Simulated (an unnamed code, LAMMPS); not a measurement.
# How settings change the result for amorphous SiO1.7 (154 atoms), part 3 of 3

One fixed geometry of amorphous SiO1.7 (154 atoms) is solved on a ladder of settings. A setting counts as converged where the r.m.s. difference of forces stays under 1 % of the r.m.s. force.

unnamed code; Kohn-Sham DFT, PBE, PAW (set soft_2), plane waves.

The cell: 57 Si and 97 O. The quench rate of 10 K/ps far exceeds what a furnace or splat quench reaches. The starting topology of bonds comes from the classical model. The Brillouin zone is sampled at Γ only, in a cell whose shortest periodic width is 13 Å.

So far. Step 8 (Cutoff 500 eV): Forces differ from the reference by 0.68 meV/Å r.m.s., 0.053 % of their size, well within a tolerance of 1 %; the energy by -3.0 meV/atom. Step 9 (Functional LDA): Forces differ from the reference by 159 meV/Å r.m.s., 12 % of their size; the pressure by -5.8 GPa.

## Step 11: The reference in detail

With the settings judged, the reference run is read for its physics.

Neighbours are counted within 2.12 Å (O-Si), 2.51 Å (Si-Si).

Length of the force by element and coordination:

| element | coordination | atoms | mean length of the force (eV/Å) | spread | least | most |
| --- | --- | --- | --- | --- | --- | --- |
| O | all | 97 | 1.31 | 0.852 | 0.153 | 3.72 |
| O | 2 | 84 | 1.18 | 0.670 | 0.153 | 2.87 |
| O | 3 | 13 | 2.15 | 1.31 | 0.432 | 3.72 |
| Si | all | 57 | 2.70 | 1.38 | 0.636 | 6.48 |
| Si | 3 | 9 | 4.42 | 1.61 | 1.38 | 6.48 |
| Si | 4 | 48 | 2.38 | 1.05 | 0.636 | 4.71 |

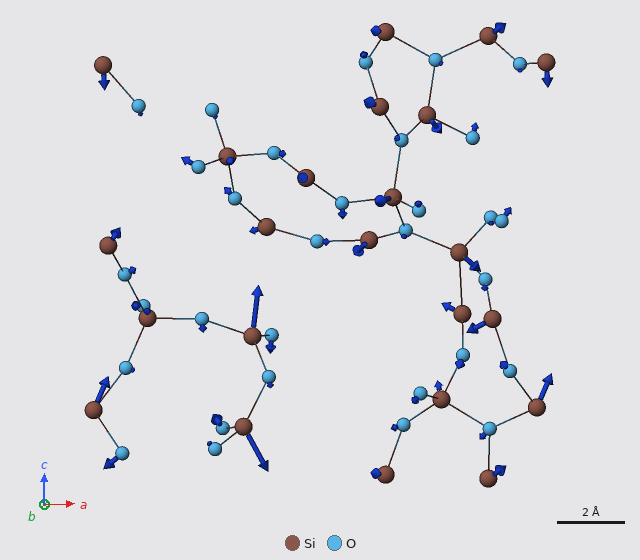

Forces as arrows; the longest in the cell is 6.48 eV/Å. Drawn is a slice 4 Å thick, seen along the normal of the ac plane. Bonds to atoms that aren't drawn are left out.

Löwdin charges by element and coordination (they lack the spilled electrons, 0.076 e an atom on average):

| element | coordination | atoms | mean charge (e) | spread | least | most |
| --- | --- | --- | --- | --- | --- | --- |
| O | all | 97 | -0.760 | 0.0187 | -0.797 | -0.708 |
| O | 2 | 84 | -0.765 | 0.0144 | -0.797 | -0.722 |
| O | 3 | 13 | -0.729 | 0.0108 | -0.746 | -0.708 |
| Si | all | 57 | 1.50 | 0.285 | 0.500 | 1.77 |
| Si | 3 | 9 | 1.10 | 0.237 | 0.500 | 1.40 |
| Si | 4 | 48 | 1.57 | 0.226 | 0.882 | 1.77 |

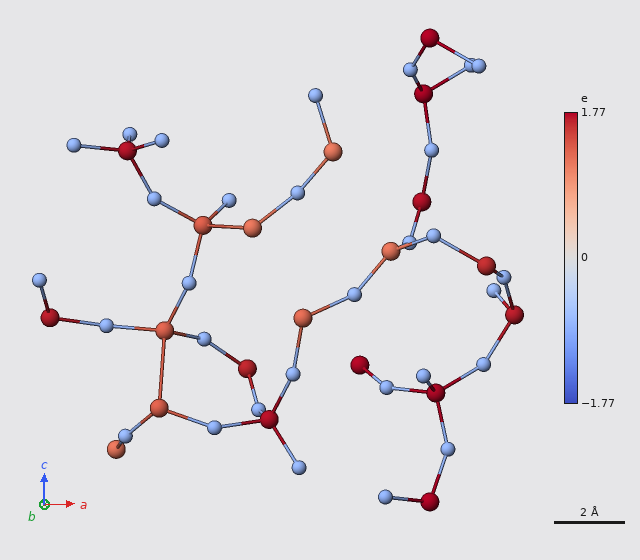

Atoms coloured by Löwdin charge. Drawn is a slice 4 Å thick, seen along the normal of the ac plane.

States in the cell by windows of 1 eV, zero at the Fermi level; the larger projections on atomic orbitals stand beside the total:

| from (eV) | to (eV) | total | O p | Si p | Si s | O s |
| --- | --- | --- | --- | --- | --- | --- |
| -10 | -9 | 50.8 | 40.8 | 8.3 | 0.4 | 0.6 |
| -9 | -8 | 39.4 | 32.1 | 5.1 | 0.4 | 1.1 |
| -8 | -7 | 90.0 | 78.2 | 7.5 | 0.5 | 2.2 |
| -7 | -6 | 120.2 | 110.1 | 5.9 | 0.5 | 1.6 |
| -6 | -5 | 80.8 | 76.1 | 2.5 | 0.4 | 0.7 |
| -5 | -4 | 22.9 | 19.3 | 1.7 | 1.3 | 0.3 |
| -4 | -3 | 4.3 | 2.7 | 0.7 | 0.6 | 0.1 |
| -3 | -2 | 1.9 | 0.6 | 0.9 | 0.3 | 0.1 |
| -2 | -1 | 5.8 | 0.8 | 1.3 | 2.5 | 0.9 |
| -1 | 0 | 16.1 | 2.1 | 5.1 | 5.6 | 2.3 |
| 0 | 1 | 30.3 | 4.0 | 14.8 | 6.1 | 3.2 |
| 1 | 2 | 34.2 | 4.1 | 15.1 | 7.5 | 4.2 |
| 2 | 3 | 51.0 | 6.0 | 24.5 | 7.4 | 5.2 |
| 3 | 4 | 67.4 | 7.8 | 32.8 | 6.6 | 5.2 |
| 4 | 5 | 73.6 | 8.9 | 33.0 | 7.0 | 3.8 |

Between -26 and -10 eV lie 374 more states.

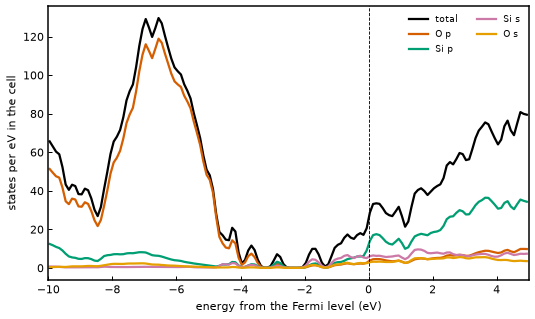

Total and projected density of states, with the broadening of the input.

The levels nearest the highest filled one (over half full), pooled over k-points and spins:

| level less the highest filled one (eV) | occupation |
| --- | --- |
| -0.649 | 2 |
| -0.514 | 2 |
| -0.359 | 2.00 |
| -0.264 | 1.99 |
| -0.163 | 1.94 |
| 0 | 1.15 |
| 0.0766 | 0.451 |
| 0.0948 | 0.337 |
| 0.166 | 0.093 |
| 0.242 | 0.021 |
| 0.272 | 0.012 |
| 0.371 | 0.002 |

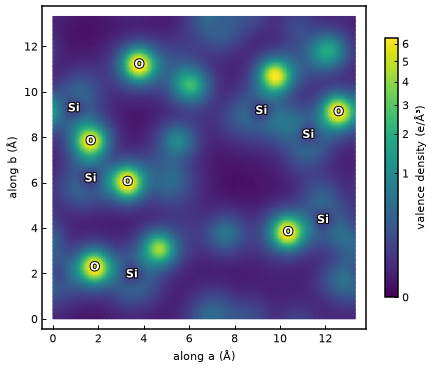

Valence density in the ab plane at fractional z = 0.374, with atoms of Si and O within 0.2 Å of it. It is the smooth field of the valence electrons, not physical close to the nuclei. The map starts off the cell's origin, so that atoms lie inside it. The colour scale is stretched toward low values.

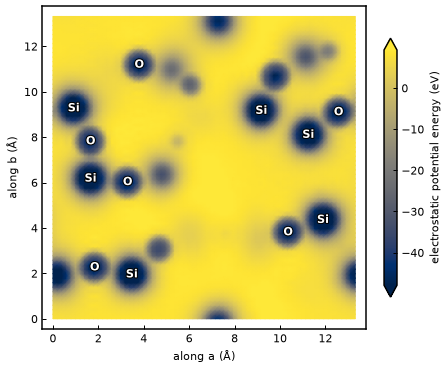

Electrostatic potential energy in the ab plane at fractional z = 0.374, with atoms of Si and O within 0.2 Å of it. With pseudopotentials it is smooth inside the atoms' cores, unlike the true potential. The map starts off the cell's origin, so that atoms lie inside it.

Mean Löwdin charges: O -0.76, Si +1.50 e (they miss 1.4 % of the electrons, so they add up to more than the cell's charge).

## Step 12: Structure statistics

These statistics describe the geometry on which the runs were made.

Density 2.22 g/cm³, 15.32 Å³ an atom.

Pair distribution functions g(r), in bins of 0.2 Å:

| r (Å) | total | O-O | O-Si | Si-Si |
| --- | --- | --- | --- | --- |
| 1.60 | 4.88 | 0.00 | 10.45 | 0.00 |
| 1.80 | 1.03 | 0.00 | 2.21 | 0.00 |
| 2.00 | 0.00 | 0.00 | 0.00 | 0.00 |
| 2.20 | 0.02 | 0.04 | 0.00 | 0.00 |
| 2.40 | 0.36 | 0.71 | 0.00 | 0.60 |
| 2.60 | 1.09 | 2.71 | 0.02 | 0.00 |
| 2.80 | 1.48 | 3.50 | 0.11 | 0.28 |
| 3.00 | 0.95 | 1.08 | 0.37 | 2.51 |
| 3.20 | 0.99 | 0.47 | 0.46 | 4.31 |
| 3.40 | 0.57 | 0.34 | 0.85 | 0.30 |
| 3.60 | 0.78 | 0.51 | 1.15 | 0.31 |
| 3.80 | 1.06 | 0.74 | 1.56 | 0.24 |
| 4.00 | 1.04 | 0.63 | 1.58 | 0.40 |
| 4.20 | 1.16 | 0.79 | 1.58 | 0.79 |
| 4.40 | 1.19 | 0.89 | 1.51 | 1.02 |
| 4.60 | 0.96 | 1.11 | 0.77 | 1.15 |
| 4.80 | 0.93 | 1.31 | 0.60 | 0.93 |
| 5.00 | 1.02 | 1.37 | 0.61 | 1.36 |
| 5.20 | 1.16 | 1.48 | 0.86 | 1.26 |
| 5.40 | 1.08 | 1.14 | 1.00 | 1.17 |
| 5.60 | 1.00 | 0.97 | 0.98 | 1.18 |
| 5.80 | 0.91 | 0.80 | 0.99 | 0.93 |
| 6.00 | 0.99 | 0.70 | 1.19 | 1.18 |
| 6.20 | 0.98 | 0.73 | 1.20 | 0.98 |
| 6.40 | 0.99 | 0.97 | 1.07 | 0.76 |
| 6.60 | 0.99 | 1.00 | 1.03 | 0.81 |

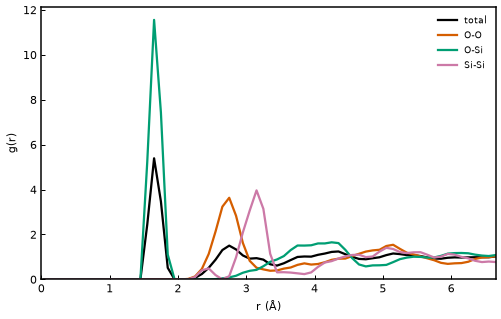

Pair distribution functions, lightly smoothed.

Bonds by pair of elements; cutoffs follow the first minimum of g(r), held within bounds set by covalent radii, and pairs that aren't listed don't count as bonded:

| pair A-B | cutoff (Å) | bonds | mean length (Å) | spread (Å) | shortest (Å) | B about A | A about B |
| --- | --- | --- | --- | --- | --- | --- | --- |
| O-Si | 2.12 | 207 | 1.67 | 0.036 | 1.60 | 2.13 | 3.63 |
| Si-Si | 2.51 | 6 | 2.42 | 0.076 | 2.30 | 0.211 | 0.211 |

How many atoms have how many bonded neighbours:

| element | mean | 2 | 3 | 4 |
| --- | --- | --- | --- | --- |
| O | 2.13 | 84 | 13 | 0 |
| Si | 3.84 | 0 | 9 | 48 |

Bond angles, per cent of each kind in bins of 5°:

| angle (°) | O-Si-O | Si-O-Si | O-Si-Si |
| --- | --- | --- | --- |
| 80–85 | 0.4 | 0.0 | 0.0 |
| 85–90 | 1.1 | 0.0 | 0.0 |
| 90–95 | 3.2 | 0.0 | 16.1 |
| 95–100 | 6.4 | 0.0 | 6.5 |
| 100–105 | 12.4 | 0.0 | 19.4 |
| 105–110 | 21.3 | 0.0 | 19.4 |
| 110–115 | 26.2 | 1.6 | 12.9 |
| 115–120 | 16.3 | 13.8 | 12.9 |
| 120–125 | 8.5 | 12.2 | 6.5 |
| 125–130 | 3.5 | 4.1 | 6.5 |
| 130–135 | 0.7 | 0.0 | 0.0 |
| 135–140 | 0.0 | 1.6 | 0.0 |
| 140–145 | 0.0 | 13.8 | 0.0 |
| 145–150 | 0.0 | 26.8 | 0.0 |
| 150–155 | 0.0 | 18.7 | 0.0 |
| 155–160 | 0.0 | 4.9 | 0.0 |
| 160–165 | 0.0 | 1.6 | 0.0 |
| 165–170 | 0.0 | 0.0 | 0.0 |
| 170–175 | 0.0 | 0.8 | 0.0 |

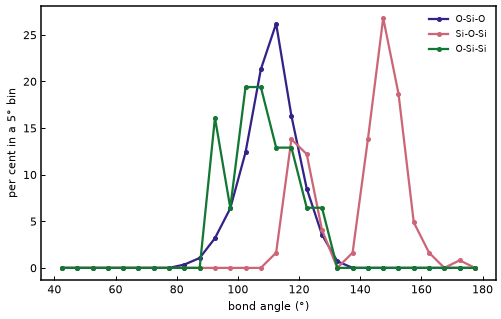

Distributions of the most common bond angles.

Bond angles (no mean is given where the spread exceeds 20°):

| angle | count | mean (°) | spread (°) |
| --- | --- | --- | --- |
| O-Si-O | 282 | 110 | 8.7 |
| Si-O-Si | 123 | 140 | 14.5 |
| O-Si-Si | 31 | 108 | 9.8 |
| Si-Si-Si | 2 | 97.3 | 1.5 |

Oxygen atoms by the number of network formers (Si, P, Ge, B, Al, As, Ga) bound to them:

| network formers bound to O | O atoms | per cent |
| --- | --- | --- |
| 0 | 0 | 0 |
| 1 | 0 | 0 |
| 2 | 84 | 86.6 |
| 3 | 13 | 13.4 |

Network units: each former by its oxygen neighbours and how many of them bridge to another former:

| former | O neighbours | bridging O | atoms |
| --- | --- | --- | --- |
| Si | 2 | 2 | 3 |
| Si | 3 | 3 | 15 |
| Si | 4 | 4 | 39 |

Bond length by coordination (bonds to H left out):

| element | coordination | atoms | mean bond length (Å) |
| --- | --- | --- | --- |
| O | 2 | 84 | 1.66 |
| O | 3 | 13 | 1.72 |
| Si | 3 | 9 | 1.70 |
| Si | 4 | 48 | 1.71 |

Rings of the network by King's shortest-path rule, up to 12 atoms, one path for each pair of neighbours; H, halogens, alkali and alkaline-earth atoms are left out, and the last column divides by all other atoms, bonded or not:

| ring size (atoms) | rings | per network atom |
| --- | --- | --- |
| 5 | 1 | 0.006 |
| 6 | 4 | 0.026 |
| 7 | 3 | 0.019 |
| 8 | 11 | 0.071 |
| 9 | 8 | 0.052 |
| 10 | 22 | 0.143 |
| 11 | 8 | 0.052 |
| 12 | 28 | 0.182 |

With the cutoffs above, 87 % of O atoms have 2 and 84 % of Si atoms have 4 bonded neighbours. The O-Si-O angle averages 110° with a spread of 9°. 87 % of the oxygens bridge two formers (Si) and 0 % are non-bridging; 13 % join three. The commonest Si unit has 4 oxygens, 4 of them shared with other formers (39 of 57 atoms). Bonds at O atoms with 2 neighbours average 1.66 Å, against 1.72 Å at those with 3. Rings of 12 atoms are the most common (33 % of those counted); sizes run from 5 to 12, where the search stops.

Local excerpt of 11 atoms (numbers count through the whole input) about O116, which has 3 bonded neighbours where the commonest count for O is 2; x, y, z are measured from there.

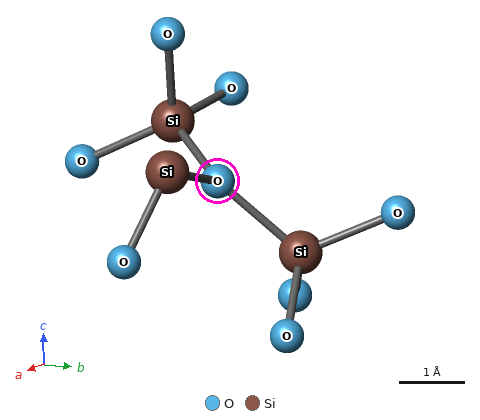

The atoms of the table, within 2.9 Å (arrows a, b, c point along x, y, z); some may hide others; the central atom is ringed.

| atom | x | y | z | distance (Å) | bonds | Löwdin charge (e) | Fx | Fy | Fz (eV/Å) |
| --- | --- | --- | --- | --- | --- | --- | --- | --- | --- |
| O116 | 0.00 | 0.00 | 0.00 | 0.00 | 3 | -0.71 | -3.22 | -0.46 | -1.81 |
| Si28 | -0.57 | 1.13 | -1.14 | 1.70 | 4 | 1.69 | 0.07 | 2.62 | -2.17 |
| Si39 | 1.64 | 0.00 | 0.46 | 1.71 | 3 | 0.50 | 2.11 | 2.28 | 3.14 |
| Si57 | -0.95 | -1.27 | 0.66 | 1.72 | 4 | 1.67 | -1.22 | -1.43 | 1.64 |
| O134 | -0.32 | -1.00 | 2.18 | 2.42 | 2 | -0.77 | -0.42 | -0.66 | 0.86 |
| O145 | -1.70 | 0.41 | -2.10 | 2.73 | 2 | -0.76 | -1.46 | 0.10 | -0.73 |
| O149 | 0.66 | 1.52 | -2.19 | 2.74 | 2 | -0.76 | -0.08 | -0.11 | 0.06 |
| O109 | 2.67 | -0.24 | -0.78 | 2.79 | 2 | -0.76 | 1.67 | -0.62 | -2.10 |
| O65 | -0.65 | -2.72 | -0.05 | 2.80 | 2 | -0.76 | 0.19 | 0.07 | -0.40 |
| O129 | -1.12 | 2.54 | -0.50 | 2.83 | 2 | -0.77 | -0.28 | 0.07 | 0.67 |
| O82 | -2.57 | -1.11 | 0.86 | 2.93 | 2 | -0.77 | 0.19 | 0.06 | 0.19 |

The column of bonds counts only the pairs O-Si within 2.12 Å, Si-Si within 2.51 Å; other neighbours, such as metal atoms beside each other in a compound, aren't counted, and periodic images can show an atom twice.

## Step 13: Outcome

* free energy per atom: -593.2634 eV/atom
* pressure: 1.743 GPa
* r.m.s. force component: 1.283 eV/Å
* wall time of the 7 DFT runs: 12 min

In words: Tightening the reference moves its forces by 0.053 % with a cutoff of 500 eV, within the tolerance. No finished run tests a denser k-mesh on its own, so convergence there is open, and in a cell without a clear gap sampling can be the largest error. Of the other numerical variants, support functions medium (0.05 %) stays within 1 % of the reference; cutoff 250 eV (8.1 %) lies over 1 %. Among the changes of functional, dispersion, potentials or spin set against this reference, functional r2SCAN (500 eV) moves the forces most, by 168 meV/Å r.m.s. (13 %). At 154 atoms the run with support functions medium takes roughly 5.4 times the time of plane waves (whose run also made extra analyses, so the like-for-like ratio is larger), in 14 SCF cycles against 17. In energy the support functions at preset levels lie below plane waves at 420 eV. Their grid holds more waves than that cutoff, so part of the difference is likely the reference's own basis error.

Counting bands leaves a spacing of only 0.077 eV (at Γ alone), which the smearing bridges: 5 levels are partly filled by over 2 %, so a gap, if any, is small at this level. With the cutoffs above, 87 % of O atoms have 2 and 84 % of Si atoms have 4 bonded neighbours. 87 % of the oxygens bridge two formers (Si) and 0 % are non-bridging; 13 % join three.

**Limits.** The force components of 1.3 eV/Å r.m.s. come partly from thermal motion and partly from the difference between the classical potential and DFT. The pressure of 1.7 GPa is that of one thermal frame, in which the classical model's bond lengths enter as well as the volume, without the kinetic term.

Wall times in the study that this comes from, which may hold more runs than are used here (Si57O97, 154 atoms), on shared hosts:

| program | run | level | k-mesh | cutoff | hardware | wall time |
| --- | --- | --- | --- | --- | --- | --- |
| unnamed code | SCF and DOS | PBE | 1×1×1 | 420 eV | 4 threads of Intel Xeon Platinum 8259CL at 2.50GHz (Skylake/Cascade Lake) | 56 s |
| unnamed code | SCF and DOS | r2SCAN | 1×1×1 | 500 eV | 4 threads of Intel Xeon Platinum 8259CL at 2.50GHz (Skylake/Cascade Lake) | 2.3 min |
| unnamed code | SCF and DOS | PBE, medium-accuracy support functions | 1×1×1 | 464 eV | 4 threads of Intel Xeon Platinum 8259CL at 2.50GHz (Skylake/Cascade Lake) | 5 min |
| unnamed code | SCF and DOS | RPBE | 1×1×1 | 420 eV | 4 threads of Intel Xeon Platinum 8259CL at 2.50GHz (Skylake/Cascade Lake) | 55 s |
| unnamed code | SCF and DOS (altered settings) | PBE | 1×1×1 | 250 eV | 4 threads of Intel Xeon Platinum 8259CL at 2.50GHz (Skylake/Cascade Lake) | 31 s |
| unnamed code | SCF and DOS | PBE | 1×1×1 | 500 eV | 4 threads of Intel Xeon Platinum 8259CL at 2.50GHz (Skylake/Cascade Lake) | 69 s |
| unnamed code | SCF and DOS | LDA | 1×1×1 | 420 eV | 4 threads of Intel Xeon Platinum 8259CL at 2.50GHz (Skylake/Cascade Lake) | 53 s |

[Hosts, paths, dates, database ids (printed as entryN), source tags and the programs' standing remarks are cut or masked in the printed files.]
